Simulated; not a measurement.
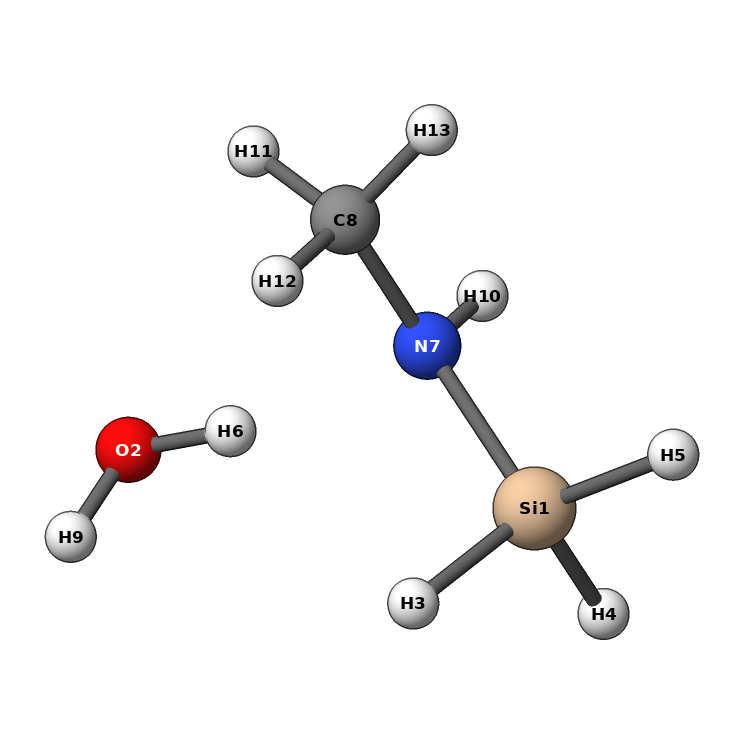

The questions are on Mulliken charges. The computed structure is the end point of a PBE0-D4/def2-TZVP optimisation. Method: RKS PBE0-D4/def2-TZVP.

List the Mulliken charges.

| atom | value (e) |
| --- | --- |
| Si1 | 0.23 |
| O2 | −0.65 |
| H3 | −0.03 |
| H4 | −0.02 |
| H5 | −0.04 |
| H6 | 0.32 |
| N7 | −0.49 |
| C8 | −0.29 |
| H9 | 0.31 |
| H10 | 0.24 |
| H11 | 0.16 |
| H12 | 0.13 |
| H13 | 0.13 |

Mulliken values depend strongly on the basis set and can even reverse the polarity of a bond.

Run time: the PBE0-D4/def2-TZVP run behind this (13 atoms in its input) needed 3 min (wall time) on 4 threads (processor not recorded). The program was a development build.
